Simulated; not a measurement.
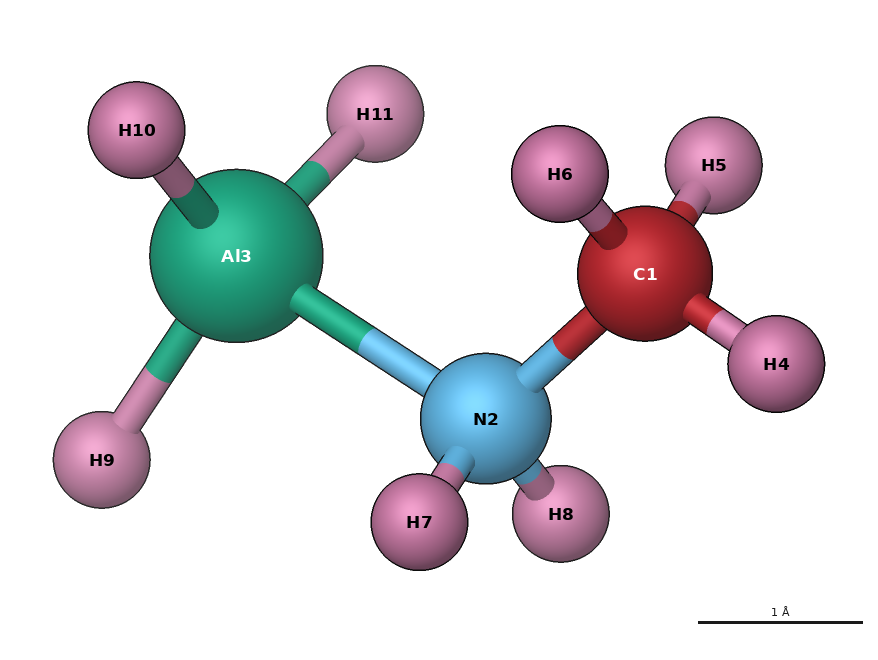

Orthographic view with a scale bar. The geometry was computed by an optimisation with PBE0-D4/def2-TZVP. No frequency run is at hand to confirm it as a minimum.

Give an XYZ file in the frame of the picture: x to the right, y up, z towards the viewer, origin at the mean of the atomic positions.

```xyz
11
CH8AlN
C    1.16   0.21   0.74
N    0.19  -0.68   0.09
Al  -1.34   0.32  -0.83
H    1.97  -0.34   1.23
H    1.58   0.88  -0.01
H    0.64   0.82   1.48
H   -0.22  -1.31   0.77
H    0.65  -1.26  -0.60
H   -2.17  -0.93  -1.41
H   -1.96   1.09   0.43
H   -0.49   1.19  -1.88
```

The PBE0-D4/def2-TZVP relaxation behind this (11 atoms in its input) took 17 s (wall time) on 2 threads of Arm Neoverse V2. The host was shared, so the time is rough. The program was a development build.
